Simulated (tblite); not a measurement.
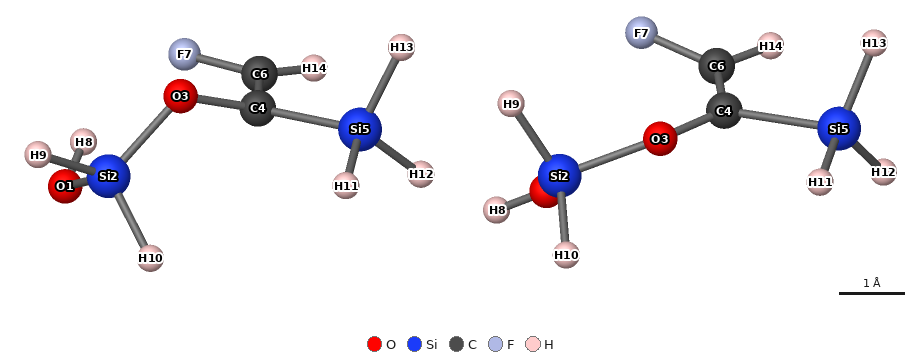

Two geometries of C2H7FO2Si2 (charge +1, multiplicity 2), drawn at one scale. One is the start of a relaxation, the other its converged end. The picture is a ball-and-stick view, seen from a free direction.

Method: GFN2-xTB geometry optimisation, gas phase (tblite 0.8.0). 

Which one is relaxed?

Answer. The right one is the relaxed one. The largest move after the best rigid fit is that of H8, 1.28 Å. By element the largest moves are H 1.28 Å, O 0.73 Å, F 0.59 Å, Si 0.29 Å, C 0.26 Å. Some distances before and after: C4–Si5 1.831 → 1.965 Å, O3–C4 1.404 → 1.293 Å, C4–C6 1.428 → 1.357 Å, O1–Si2 1.659 → 1.599 Å. Among the angles between lasting bonds that change: Si2–O3–C4 118.1° → 139.3°, Si2–O1–H8 113.2° → 129.8°, O3–Si2–H10 110.4° → 98.9°. Among other motions, groups turn about Si2–O3 by about 80°, O3–C4 by about 55°, C4–Si5 by about 20°. The energy falls by 122.4 kJ/mol in 128 geometry steps. The run took 1.3 s on 1 thread of Intel(R) Xeon(R) Processor @ 2.70GHz, with other jobs on the host.
